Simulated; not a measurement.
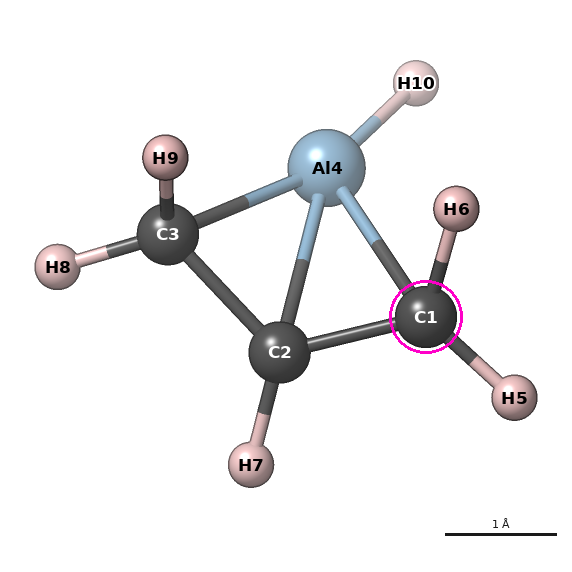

Orthographic view. Distant atoms are faded towards the background colour. Charge +1, singlet. The geometry was computed by an optimisation with PBE0-D4/def2-TZVP. No frequency run is at hand to confirm it as a minimum.

Question: Which atoms are bonded to the circled atom?

Answer: The circled atom is C1; it is bonded to C2, Al4, H5, H6.

Question: Of C3 and Al4, which is nearer the viewer?

Answer: C3; the bond to Al4 points away from the viewer, so it looks shorter than its 1.94 Å.

Question: Which atom is farthest from the viewer?

Answer: H10, 2.1 Å behind the mean position.

The PBE0-D4/def2-TZVP run behind this (10 atoms in its input) took 19 s on 2 threads of Intel Xeon at 2.3 GHz. The host was shared, and the program was a development build.
